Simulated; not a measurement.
## Geometry relaxation of C5H3 (part 3 of 3)

C5H3 (slab, 32 atoms in the cell); DFT PBE, scalar-relativistic, plane waves, PAW, PAW set soft_1, no spin polarisation; cutoff 420 eV, 2×2×1 k-mesh, Gaussian smearing of 0.05 eV. The input holds or restrains some coordinates. It belongs to a series of runs on one base structure; here: end point A relaxed.

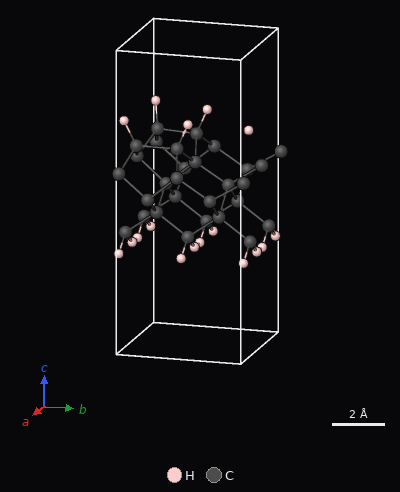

The geometry at step 11 of the log (ball-and-stick view of the cell of the calculation, with the vacuum cut short, seen slightly off an axis).

**Trajectory as extended XYZ, continued**
```
32
Lattice="5.0487 0.0000 0.0000 0.0000 5.0487 0.0000 0.0000 0.0000 17.1356" Properties=species:S:1:pos:R:3:forces:R:3 step=7 energy=-5191.34608
H     2.1598    0.0000    1.0000   -8.9917  -0.0332   0.0823
H     0.3646    0.0000    1.0000    8.9963  -0.0403   0.0991
H     4.6842    0.0000    1.0000   -8.9926  -0.0410   0.0833
H     2.8890    0.0000    1.0000    9.0015  -0.0261   0.0834
H     2.1598    2.5244    1.0000   -8.9936   0.0551   0.0750
H     0.3646    2.5244    1.0000    9.0296   0.0324   0.0903
H     4.6842    2.5244    1.0000   -8.9658   0.0311   0.1448
H     2.8890    2.5244    1.0000    8.9932   0.0769   0.0574
C     1.2622    0.0000    1.6347    0.0945  -0.1202   0.9762
C     3.7866    0.0000    1.6347   -0.0688  -0.1381   0.9120
C     1.2622    2.5244    1.6347    0.0835   0.1058   0.9285
C     3.7866    2.5244    1.6347   -0.3389   0.1504   1.0363
C     1.2622    1.2622    2.5272   -0.1593   0.0492  -2.7384
C     3.7866    1.2622    2.5272   -0.4861  -0.1237  -2.7870
C     1.2622    3.7866    2.5272   -0.0561   0.0916   0.4036
C     3.7866    3.7866    2.5272   -0.1086   0.5121   0.4672
C    -0.0127    1.2775    3.3412    0.0151   0.0531  -0.1041
C     2.5129    1.2609    3.3742   -0.2962  -0.0793  -0.0161
C    -0.0020    3.8021    3.4729   -0.0824   0.0036   0.0327
C     2.5153    3.7882    3.4983   -0.2499   0.0340   0.0131
C    -0.0333    0.1057    4.2948   -0.1934   0.1518  -0.2437
C     2.4694    0.0822    4.3915    0.3149  -0.1273  -0.0249
C    -0.0013    2.4697    4.3086   -0.1502   0.0899  -0.0832
C     2.5253    2.4504    4.3124    0.3162   0.0152   0.0990
C     1.1270    0.5574    5.1978   -1.2428   0.7046   1.1683
C     3.7606    0.3851    5.1168   -0.3726   0.8738   0.1715
C     1.2635    2.1459    5.0954   -0.2666   0.1525  -0.1425
C     3.8026    2.1074    5.1511   -0.6998  -0.3256  -0.5778
H     3.8086   -0.1290    6.0888    0.0366   0.2816   0.1297
H     1.2835    2.6127    6.0872   -0.0442   0.0579   0.1000
H     3.7851    2.5828    6.1389    0.0280  -0.1837   0.1829
H     5.2773    0.8231    6.2189    3.8525  -2.2864  -0.6174
32
Lattice="5.0487 0.0000 0.0000 0.0000 5.0487 0.0000 0.0000 0.0000 17.1356" Properties=species:S:1:pos:R:3:forces:R:3 step=8 energy=-5192.27053
H     2.1598    0.0000    1.0000   -8.9879  -0.0313   0.0839
H     0.3646    0.0000    1.0000    8.9958  -0.0407   0.0973
H     4.6842    0.0000    1.0000   -8.9901  -0.0423   0.0831
H     2.8890    0.0000    1.0000    9.0018  -0.0233   0.0818
H     2.1598    2.5244    1.0000   -8.9918   0.0589   0.0764
H     0.3646    2.5244    1.0000    9.0247   0.0340   0.0893
H     4.6842    2.5244    1.0000   -8.9608   0.0314   0.1440
H     2.8890    2.5244    1.0000    8.9956   0.0816   0.0566
C     1.2622    0.0000    1.6347    0.0868  -0.1208   0.9758
C     3.7866    0.0000    1.6347   -0.0764  -0.1360   0.9148
C     1.2622    2.5244    1.6347    0.0876   0.1084   0.9334
C     3.7866    2.5244    1.6347   -0.3556   0.1436   1.0409
C     1.2622    1.2622    2.5272   -0.2395   0.0546  -2.7499
C     3.7866    1.2622    2.5272   -0.5970  -0.1044  -2.7970
C     1.2622    3.7866    2.5272   -0.1191   0.1483   0.4280
C     3.7866    3.7866    2.5272   -0.1752   0.5651   0.4651
C    -0.0143    1.2809    3.3399    0.0360   0.0230  -0.0584
C     2.5077    1.2606    3.3755   -0.1921  -0.1144  -0.0198
C    -0.0050    3.8051    3.4734   -0.1036   0.0151   0.0418
C     2.5111    3.7896    3.4992   -0.1724   0.0378   0.0336
C    -0.0419    0.1130    4.2951   -0.1441   0.1782  -0.1552
C     2.4663    0.0839    4.3960    0.1121  -0.0009  -0.0597
C    -0.0088    2.4739    4.3060   -0.1095   0.1004  -0.0921
C     2.5222    2.4522    4.3123    0.0963   0.0035   0.0578
C     1.1092    0.5678    5.2177   -0.4160   0.3288   0.3717
C     3.7518    0.4025    5.1178   -0.2119   0.6503   0.3328
C     1.2544    2.1530    5.0943   -0.2901   0.1472  -0.0365
C     3.7900    2.1062    5.1418   -0.4707  -0.2159  -0.1344
H     3.8088   -0.1127    6.0930    0.0092   0.3848   0.0657
H     1.2780    2.6174    6.0885   -0.0802   0.0842   0.0824
H     3.7836    2.5754    6.1406    0.0002  -0.2380  -0.0232
H     5.4424    0.7219    6.1958    3.2391  -2.1122  -0.3266
32
Lattice="5.0487 0.0000 0.0000 0.0000 5.0487 0.0000 0.0000 0.0000 17.1356" Properties=species:S:1:pos:R:3:forces:R:3 step=9 energy=-5192.95429
H     2.1598    0.0000    1.0000   -8.9839  -0.0289   0.0880
H     0.3646    0.0000    1.0000    8.9951  -0.0424   0.0963
H     4.6842    0.0000    1.0000   -8.9910  -0.0430   0.0834
H     2.8890    0.0000    1.0000    9.0055  -0.0216   0.0802
H     2.1598    2.5244    1.0000   -8.9873   0.0623   0.0798
H     0.3646    2.5244    1.0000    9.0189   0.0350   0.0926
H     4.6842    2.5244    1.0000   -8.9645   0.0319   0.1391
H     2.8890    2.5244    1.0000    9.0002   0.0839   0.0572
C     1.2622    0.0000    1.6347    0.0713  -0.1270   0.9710
C     3.7866    0.0000    1.6347   -0.0821  -0.1344   0.9123
C     1.2622    2.5244    1.6347    0.0938   0.1141   0.9458
C     3.7866    2.5244    1.6347   -0.3475   0.1370   1.0335
C     1.2622    1.2622    2.5272   -0.2952   0.0530  -2.7733
C     3.7866    1.2622    2.5272   -0.6765  -0.0683  -2.8225
C     1.2622    3.7866    2.5272   -0.1905   0.1995   0.4718
C     3.7866    3.7866    2.5272   -0.2589   0.5744   0.4588
C    -0.0147    1.2834    3.3387   -0.0335   0.0444   0.0129
C     2.5035    1.2590    3.3752    0.0280  -0.0348  -0.0159
C    -0.0095    3.8077    3.4745   -0.0932   0.0390   0.0451
C     2.5073    3.7907    3.5001   -0.0123   0.0408   0.0339
C    -0.0475    0.1208    4.2952   -0.0344   0.1319   0.1426
C     2.4695    0.0868    4.3944   -0.1950   0.1079   0.0205
C    -0.0168    2.4775    4.3045   -0.0918   0.0666  -0.0538
C     2.5181    2.4530    4.3140   -0.1146   0.0321  -0.0109
C     1.1114    0.5710    5.2194    0.6472  -0.0733  -1.1022
C     3.7466    0.4239    5.1278   -0.0092   0.4697  -0.0319
C     1.2438    2.1587    5.0946   -0.2194   0.0344   0.1729
C     3.7767    2.1031    5.1407   -0.1927  -0.2258  -0.2784
H     3.8084   -0.0861    6.0978    0.0013   0.3048   0.2527
H     1.2710    2.6211    6.0935   -0.1123   0.0541  -0.0011
H     3.7814    2.5606    6.1353   -0.0312  -0.0710   0.2027
H     5.6017    0.6098    6.1868    2.0565  -1.7469   0.6988
32
Lattice="5.0487 0.0000 0.0000 0.0000 5.0487 0.0000 0.0000 0.0000 17.1356" Properties=species:S:1:pos:R:3:forces:R:3 step=10 energy=-5193.49714
H     2.1598    0.0000    1.0000   -8.9859  -0.0322   0.0896
H     0.3646    0.0000    1.0000    8.9934  -0.0441   0.0983
H     4.6842    0.0000    1.0000   -8.9957  -0.0457   0.0832
H     2.8890    0.0000    1.0000    9.0056  -0.0257   0.0841
H     2.1598    2.5244    1.0000   -8.9878   0.0599   0.0813
H     0.3646    2.5244    1.0000    9.0131   0.0349   0.0970
H     4.6842    2.5244    1.0000   -8.9738   0.0336   0.1311
H     2.8890    2.5244    1.0000    9.0014   0.0765   0.0627
C     1.2622    0.0000    1.6347    0.0756  -0.1287   0.9688
C     3.7866    0.0000    1.6347   -0.0610  -0.1346   0.9152
C     1.2622    2.5244    1.6347    0.1041   0.1181   0.9524
C     3.7866    2.5244    1.6347   -0.2959   0.1355   1.0187
C     1.2622    1.2622    2.5272   -0.2545   0.0310  -2.7779
C     3.7866    1.2622    2.5272   -0.6201  -0.0686  -2.8221
C     1.2622    3.7866    2.5272   -0.1586   0.1491   0.5004
C     3.7866    3.7866    2.5272   -0.2439   0.4555   0.4878
C    -0.0130    1.2796    3.3401    0.0324   0.0498  -0.0193
C     2.5063    1.2578    3.3728    0.2255  -0.0129  -0.0738
C    -0.0085    3.8035    3.4753   -0.0310   0.0094   0.0669
C     2.5094    3.7889    3.5010    0.0984   0.0559  -0.0189
C    -0.0367    0.1137    4.2956   -0.0219   0.1327   0.1482
C     2.4818    0.0846    4.3894   -0.2599   0.0809  -0.1103
C    -0.0096    2.4693    4.3097   -0.1146   0.0575  -0.1378
C     2.5244    2.4503    4.3158   -0.1153  -0.0364   0.0119
C     1.1491    0.5468    5.1914    0.5209  -0.1912  -0.8569
C     3.7595    0.4276    5.1301    0.1147   0.3750   0.0251
C     1.2532    2.1395    5.0968   -0.2623   0.0876   0.2749
C     3.7858    2.0926    5.1422   -0.2099  -0.0885  -0.2318
H     3.8302   -0.0730    6.1049   -0.0689   0.2788   0.2337
H     1.2788    2.5888    6.1008   -0.1193   0.0590   0.0325
H     3.7971    2.5455    6.1404   -0.0674  -0.0704   0.1577
H     5.7496    0.4757    6.1979    1.6608  -1.3998   0.5290
32
Lattice="5.0487 0.0000 0.0000 0.0000 5.0487 0.0000 0.0000 0.0000 17.1356" Properties=species:S:1:pos:R:3:forces:R:3 step=11 energy=-5193.92929
H     2.1598    0.0000    1.0000   -8.9896  -0.0345   0.0912
H     0.3646    0.0000    1.0000    8.9947  -0.0447   0.0971
H     4.6842    0.0000    1.0000   -8.9973  -0.0457   0.0854
H     2.8890    0.0000    1.0000    9.0037  -0.0298   0.0876
H     2.1598    2.5244    1.0000   -8.9902   0.0571   0.0836
H     0.3646    2.5244    1.0000    9.0090   0.0362   0.0973
H     4.6842    2.5244    1.0000   -8.9810   0.0351   0.1220
H     2.8890    2.5244    1.0000    9.0006   0.0688   0.0702
C     1.2622    0.0000    1.6347    0.0566  -0.1289   0.9633
C     3.7866    0.0000    1.6347   -0.0413  -0.1347   0.9219
C     1.2622    2.5244    1.6347    0.0873   0.1212   0.9528
C     3.7866    2.5244    1.6347   -0.2268   0.1349   0.9985
C     1.2622    1.2622    2.5272   -0.1668   0.0234  -2.7856
C     3.7866    1.2622    2.5272   -0.4684  -0.0498  -2.8204
C     1.2622    3.7866    2.5272   -0.1141   0.1129   0.5071
C     3.7866    3.7866    2.5272   -0.1894   0.3353   0.5025
C    -0.0100    1.2763    3.3429    0.0479   0.0254  -0.0102
C     2.5121    1.2579    3.3687    0.1502   0.0041  -0.0738
C    -0.0065    3.7995    3.4781   -0.0077   0.0077   0.0590
C     2.5135    3.7881    3.4979    0.0794   0.0350   0.0045
C    -0.0268    0.1074    4.3016   -0.0151   0.0736   0.1316
C     2.4927    0.0834    4.3757   -0.1773   0.0532  -0.0832
C    -0.0063    2.4624    4.3142   -0.1091   0.0464  -0.0918
C     2.5255    2.4471    4.3185   -0.1128  -0.0153   0.0415
C     1.1814    0.5188    5.1715    0.3903  -0.1391  -0.6230
C     3.7695    0.4336    5.1331    0.0791   0.2872   0.0285
C     1.2552    2.1223    5.1078   -0.1795   0.0463   0.1888
C     3.7872    2.0883    5.1411   -0.1623  -0.0629  -0.1766
H     3.8299   -0.0436    6.1206   -0.0739   0.1985   0.1708
H     1.2749    2.5565    6.1185   -0.0918   0.0698   0.0121
H     3.7956    2.5310    6.1446   -0.0508  -0.0349   0.1216
H     5.9013    0.3455    6.2037    1.2462  -1.0510   0.3290
32
Lattice="5.0487 0.0000 0.0000 0.0000 5.0487 0.0000 0.0000 0.0000 17.1356" Properties=species:S:1:pos:R:3:forces:R:3 step=12 energy=-5194.22351
H     2.1598    0.0000    1.0000   -8.9933  -0.0376   0.0918
H     0.3646    0.0000    1.0000    8.9949  -0.0454   0.0960
H     4.6842    0.0000    1.0000   -8.9985  -0.0462   0.0872
H     2.8890    0.0000    1.0000    9.0009  -0.0343   0.0906
H     2.1598    2.5244    1.0000   -8.9930   0.0538   0.0860
H     0.3646    2.5244    1.0000    9.0037   0.0376   0.0972
H     4.6842    2.5244    1.0000   -8.9884   0.0372   0.1113
H     2.8890    2.5244    1.0000    8.9988   0.0607   0.0785
C     1.2622    0.0000    1.6347    0.0404  -0.1293   0.9597
C     3.7866    0.0000    1.6347   -0.0196  -0.1348   0.9318
C     1.2622    2.5244    1.6347    0.0673   0.1245   0.9557
C     3.7866    2.5244    1.6347   -0.1455   0.1347   0.9816
C     1.2622    1.2622    2.5272   -0.0681   0.0066  -2.7923
C     3.7866    1.2622    2.5272   -0.2841  -0.0368  -2.8208
C     1.2622    3.7866    2.5272   -0.0549   0.0748   0.5187
C     3.7866    3.7866    2.5272   -0.1097   0.2138   0.5181
C    -0.0061    1.2722    3.3463    0.0549  -0.0074  -0.0048
C     2.5182    1.2581    3.3641    0.0984   0.0156  -0.0591
C    -0.0034    3.7954    3.4819    0.0058  -0.0013   0.0255
C     2.5185    3.7868    3.4947    0.0673   0.0202   0.0191
C    -0.0146    0.0997    4.3099   -0.0059   0.0394   0.0629
C     2.5071    0.0817    4.3606   -0.1242   0.0575  -0.1157
C    -0.0012    2.4552    4.3181   -0.0820   0.0126  -0.0436
C     2.5281    2.4439    4.3216   -0.0782  -0.0101   0.0225
C     1.2156    0.4921    5.1546    0.2326  -0.0966  -0.3630
C     3.7808    0.4377    5.1357    0.0381   0.1842   0.0367
C     1.2608    2.1050    5.1176   -0.1205   0.0370   0.1418
C     3.7914    2.0840    5.1396   -0.1334  -0.0221  -0.0861
H     3.8262   -0.0220    6.1331   -0.0702   0.1397   0.1133
H     1.2761    2.5300    6.1326   -0.0765   0.0592  -0.0035
H     3.8001    2.5201    6.1473   -0.0504  -0.0215   0.0749
H     6.0589    0.2227    6.1947    0.7929  -0.6856   0.1900
32
Lattice="5.0487 0.0000 0.0000 0.0000 5.0487 0.0000 0.0000 0.0000 17.1356" Properties=species:S:1:pos:R:3:forces:R:3 step=13 energy=-5194.38610
H     2.1598    0.0000    1.0000   -8.9958  -0.0413   0.0924
H     0.3646    0.0000    1.0000    8.9961  -0.0445   0.0942
H     4.6842    0.0000    1.0000   -8.9980  -0.0450   0.0906
H     2.8890    0.0000    1.0000    8.9987  -0.0401   0.0921
H     2.1598    2.5244    1.0000   -8.9954   0.0483   0.0899
H     0.3646    2.5244    1.0000    8.9993   0.0415   0.0947
H     4.6842    2.5244    1.0000   -8.9941   0.0415   0.0998
H     2.8890    2.5244    1.0000    8.9978   0.0509   0.0873
C     1.2622    0.0000    1.6347    0.0168  -0.1305   0.9579
C     3.7866    0.0000    1.6347   -0.0068  -0.1332   0.9463
C     1.2622    2.5244    1.6347    0.0279   0.1285   0.9564
C     3.7866    2.5244    1.6347   -0.0560   0.1328   0.9650
C     1.2622    1.2622    2.5272   -0.0230   0.0053  -2.8029
C     3.7866    1.2622    2.5272   -0.1110  -0.0108  -2.8182
C     1.2622    3.7866    2.5272   -0.0190   0.0343   0.5294
C     3.7866    3.7866    2.5272   -0.0424   0.0861   0.5284
C    -0.0025    1.2665    3.3513    0.0262  -0.0036  -0.0018
C     2.5223    1.2607    3.3584    0.0481   0.0070  -0.0197
C    -0.0013    3.7903    3.4861    0.0072  -0.0005   0.0163
C     2.5223    3.7867    3.4911    0.0300   0.0121   0.0187
C    -0.0054    0.0908    4.3204   -0.0040   0.0034   0.0140
C     2.5184    0.0834    4.3408   -0.0535   0.0111  -0.0667
C     0.0000    2.4466    4.3237   -0.0383   0.0112  -0.0260
C     2.5264    2.4421    4.3253   -0.0343   0.0038  -0.0060
C     1.2451    0.4645    5.1427    0.0792  -0.0434  -0.1037
C     3.7852    0.4434    5.1380    0.0144   0.0550   0.0380
C     1.2620    2.0889    5.1297   -0.0510   0.0154   0.0516
C     3.7891    2.0815    5.1393   -0.0539  -0.0093  -0.0227
H     3.8042    0.0045    6.1470   -0.0315   0.0642   0.0234
H     1.2679    2.5123    6.1447   -0.0306   0.0324   0.0140
H     3.7931    2.5105    6.1521   -0.0227  -0.0099   0.0134
H     6.2146    0.0989    6.1735    0.3187  -0.2730   0.0534
32
Lattice="5.0487 0.0000 0.0000 0.0000 5.0487 0.0000 0.0000 0.0000 17.1356" Properties=species:S:1:pos:R:3:forces:R:3 step=14 energy=-5194.41502
H     2.1598    0.0000    1.0000   -8.9972  -0.0440   0.0926
H     0.3646    0.0000    1.0000    8.9970  -0.0440   0.0929
H     4.6842    0.0000    1.0000   -8.9971  -0.0441   0.0926
H     2.8890    0.0000    1.0000    8.9970  -0.0439   0.0926
H     2.1598    2.5244    1.0000   -8.9969   0.0445   0.0923
H     0.3646    2.5244    1.0000    8.9969   0.0442   0.0925
H     4.6842    2.5244    1.0000   -8.9968   0.0442   0.0928
H     2.8890    2.5244    1.0000    8.9968   0.0445   0.0926
C     1.2622    0.0000    1.6347    0.0013  -0.1316   0.9565
C     3.7866    0.0000    1.6347   -0.0002  -0.1317   0.9561
C     1.2622    2.5244    1.6347    0.0008   0.1315   0.9566
C     3.7866    2.5244    1.6347   -0.0007   0.1316   0.9572
C     1.2622    1.2622    2.5272    0.0022   0.0012  -2.8132
C     3.7866    1.2622    2.5272   -0.0011   0.0006  -2.8139
C     1.2622    3.7866    2.5272    0.0008   0.0057   0.5321
C     3.7866    3.7866    2.5272    0.0003   0.0070   0.5321
C     0.0000    1.2624    3.3545    0.0017   0.0020   0.0022
C     2.5244    1.2623    3.3549    0.0017  -0.0019  -0.0029
C     0.0000    3.7869    3.4888    0.0033  -0.0020   0.0031
C     2.5244    3.7867    3.4889   -0.0002   0.0015   0.0047
C     0.0001    0.0844    4.3272    0.0001  -0.0034  -0.0088
C     2.5245    0.0841    4.3278    0.0002  -0.0023  -0.0085
C     0.0003    2.4411    4.3269   -0.0056  -0.0014  -0.0049
C     2.5247    2.4409    4.3271    0.0002   0.0012  -0.0057
C     1.2621    0.4465    5.1386   -0.0038  -0.0033   0.0033
C     3.7869    0.4459    5.1385   -0.0029  -0.0009   0.0050
C     1.2624    2.0796    5.1378   -0.0018   0.0037   0.0080
C     3.7869    2.0794    5.1384   -0.0011   0.0022   0.0005
H     3.7877    0.0214    6.1535   -0.0021  -0.0035   0.0017
H     1.2626    2.5047    6.1526   -0.0012   0.0022   0.0017
H     3.7872    2.5043    6.1534   -0.0012   0.0015  -0.0023
H     6.3085    0.0242    6.1545    0.0091  -0.0114  -0.0021
32
Lattice="5.0487 0.0000 0.0000 0.0000 5.0487 0.0000 0.0000 0.0000 17.1356" Properties=species:S:1:pos:R:3:forces:R:3 step=15 energy=-5194.41503
H     2.1598    0.0000    1.0000   -8.9969  -0.0440   0.0924
H     0.3646    0.0000    1.0000    8.9968  -0.0440   0.0927
H     4.6842    0.0000    1.0000   -8.9970  -0.0441   0.0925
H     2.8890    0.0000    1.0000    8.9969  -0.0439   0.0925
H     2.1598    2.5244    1.0000   -8.9969   0.0445   0.0925
H     0.3646    2.5244    1.0000    8.9969   0.0442   0.0927
H     4.6842    2.5244    1.0000   -8.9969   0.0442   0.0927
H     2.8890    2.5244    1.0000    8.9969   0.0445   0.0926
C     1.2622    0.0000    1.6347    0.0015  -0.1317   0.9565
C     3.7866    0.0000    1.6347   -0.0004  -0.1317   0.9560
C     1.2622    2.5244    1.6347    0.0010   0.1316   0.9569
C     3.7866    2.5244    1.6347   -0.0009   0.1316   0.9570
C     1.2622    1.2622    2.5272    0.0024   0.0014  -2.8131
C     3.7866    1.2622    2.5272   -0.0014   0.0006  -2.8139
C     1.2622    3.7866    2.5272    0.0009   0.0056   0.5322
C     3.7866    3.7866    2.5272    0.0003   0.0070   0.5320
C     0.0000    1.2624    3.3545    0.0018   0.0023   0.0022
C     2.5244    1.2623    3.3549    0.0016  -0.0019  -0.0028
C     0.0000    3.7869    3.4888    0.0034  -0.0023   0.0031
C     2.5244    3.7867    3.4889   -0.0002   0.0014   0.0046
C     0.0001    0.0844    4.3272   -0.0001  -0.0034  -0.0084
C     2.5245    0.0841    4.3278    0.0004  -0.0020  -0.0082
C     0.0003    2.4411    4.3269   -0.0054  -0.0014  -0.0049
C     2.5247    2.4409    4.3271    0.0001   0.0011  -0.0057
C     1.2621    0.4465    5.1386   -0.0034  -0.0033   0.0037
C     3.7869    0.4459    5.1385   -0.0033  -0.0009   0.0052
C     1.2624    2.0796    5.1378   -0.0017   0.0037   0.0081
C     3.7869    2.0794    5.1384   -0.0012   0.0018   0.0005
H     3.7877    0.0214    6.1535   -0.0023  -0.0031   0.0009
H     1.2626    2.5047    6.1526   -0.0011   0.0022   0.0017
H     3.7872    2.5043    6.1534   -0.0013   0.0014  -0.0020
H     6.3085    0.0242    6.1545    0.0095  -0.0115  -0.0023
```

**Summary**

```csv
quantity,value
outcome,converged under the restraints of the input
electrons treated,92
free energy,−5194.4150 eV
Fermi energy,2.944 eV
final volume,436.78 Å³
"largest force (length of the vector) at the end, held atoms and coordinates included",8.998 eV/Å
hardware,"1 thread of Arm Neoverse V2, 24 GiB of memory available, shared host"
wall time,81 s
peak memory,0.58 GiB
```

**Remarks**

The k-point mesh may be coarse for a cell of this size, so the results may not be converged.
